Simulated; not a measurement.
Single-point calculation of RaB

System: RaB (P-6m2, 2 atoms in the cell).
Method: DFT, PBEsol, plane waves, PAW.

The structure was built on a prototype by a generator; it need not be a known phase.

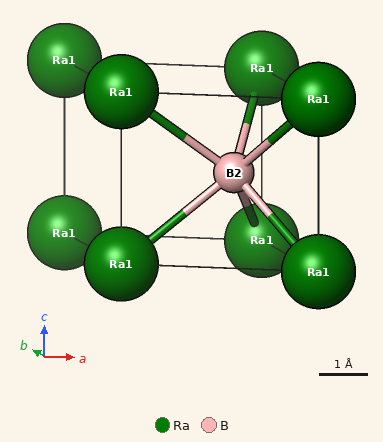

Figure 1. The structure (ball-and-stick view of the cell of the calculation, seen slightly off an axis; atoms are numbered from 1 in the order of the input). Near neighbours in the crystal (not all of them lie inside the picture): Ra has 6 B at 3.08 Å; B has 6 Ra at 3.08 Å.

Input file:
```yaml
crystal:
  lattice:
    - [4.280968491427, 0.0, 0.0]
    - [-2.140484245714, 3.707427466377, 0.0]
    - [0.0, 0.0, 3.6806682351]
  atoms:
    - { symbol: Ra, position: [-3.700743415525e-17, 0.0, 0.0] }
    - { symbol: B, position: [0.6666666666667, 0.3333333333333, 0.5] }
basis:
  ecutwfc: 600
  ecutrho_ratio: 5
kpoints:
  mp_grid: { grid: [8, 8, 8] }
hamiltonian:
  xc: pbesol
scf:
  max_iter: 50
output:
  forces: true
  stress: true
```

Machine: 4 threads of Arm Neoverse N1, 24 GiB of memory available, shared host.

Launch command:
```bash
dft run input.yaml --threads 4 --pin off --max-ram 4096MiB --backend cpu --events-out ev --progress --plain --runs-dir out
```

Output:
```
Error: YAML parse error: `scf.occupations.method` is required: fixed only where the cell keeps a band gap throughout the run, explicit beside scf.occupations.values (under evaluate: without them), else a smearing such as fermi_dirac (scf.occupations.width is optional; its entry in the input reference gives the default)
```

Outcome:

- outcome: refused by the program
- space group (tolerance 0.01 Å): P-6m2 (187)

What went wrong:

A setting was made wrong on purpose: no occupation method (`scf.occupations`). The program refused the input: “YAML parse error: `scf.occupations.method` is required: fixed only where the cell keeps a band gap throughout the run, explicit beside scf.occupations.values (under evaluate: without them), else a smearing such as fermi_dirac (scf.occupations.width is optional; its entry in the input reference gives the default)”

Run time: the run behind this (2 atoms in its input) lasted 0.03 s of wall time on 4 threads of Arm Neoverse N1. The machine was shared with other jobs. The program was a development build.
